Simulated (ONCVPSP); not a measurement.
```json
{"Element": "erbium (Er)", "Generator": "ONCVPSP 4.0.1", "Type": "optimised norm-conserving Vanderbilt (ONCV)", "Functional": "LDA (Perdew-Zunger)", "Relativity": "scalar-relativistic", "Frozen core": "[Kr] 4d10", "Valence charge": "22", "Reference configuration": "4f12 5s2 5p6 6s1 6p1", "Partial waves": "5s+6s: rc 2.15 bohr, ncon 4, nbas 9, qcut 7.3 1/bohr, 2 projectors; 5p+6p: rc 2.45 bohr, ncon 3, nbas 8, qcut 7.1 1/bohr, 2 projectors; d scattering state at 0.02 Ha: rc 2.40 bohr, ncon 4, nbas 9, qcut 3.8 1/bohr, 2 projectors, debl 2.6 Ha; 4f: rc 0.90 bohr, ncon 4, nbas 9, qcut 20.3 1/bohr, 2 projectors, debl 2.5 Ha", "Local potential": "polynomial inside 0.60 bohr (lpopt 3, dvloc0 0 Ha)", "Core correction": "Teter function, fcfact 5.25, rcfact 1.15"}
```

In the d channel the program set the typed energies aside and used 0.050, 2.650 Ha.

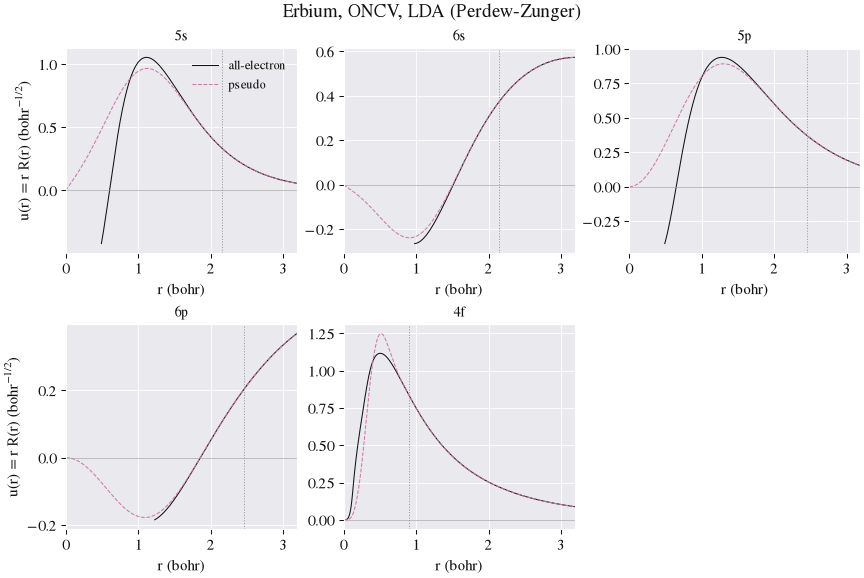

Pseudo-waves (dashed) against the all-electron radial functions (solid). Dotted lines mark the matching radii. The all-electron curves start outside the innermost oscillations, which aren't drawn.

Pseudo-waves: 5s has no node; 6s has a node at about 1.5 bohr; 5p has no node; 6p has a node at about 1.9 bohr; 4f has no node. A node in 6s and 6p is expected, since a lower shell of the same l is also in the valence and the two must stay orthogonal.

- Cutoffs needed: 167 Ha and 188 Ha (the cutoffs at which the residual kinetic energy of the hardest occupied pseudo-wave falls to 1 and 0.1 mHa per electron)
- Ghost test: GHOST(-) flagged for s at -608.7 eV, p at -223.5 eV, d at -79.4 eV; no localised positive-energy state flagged
- Configuration tests: 1 of 4 tests not solved
- rms error of d²Exc/dni dnj: 4.70 mHa without and 2.53 mHa with the model core

Cost: the ONCVPSP run behind this took 9 s on one thread (processor not recorded).
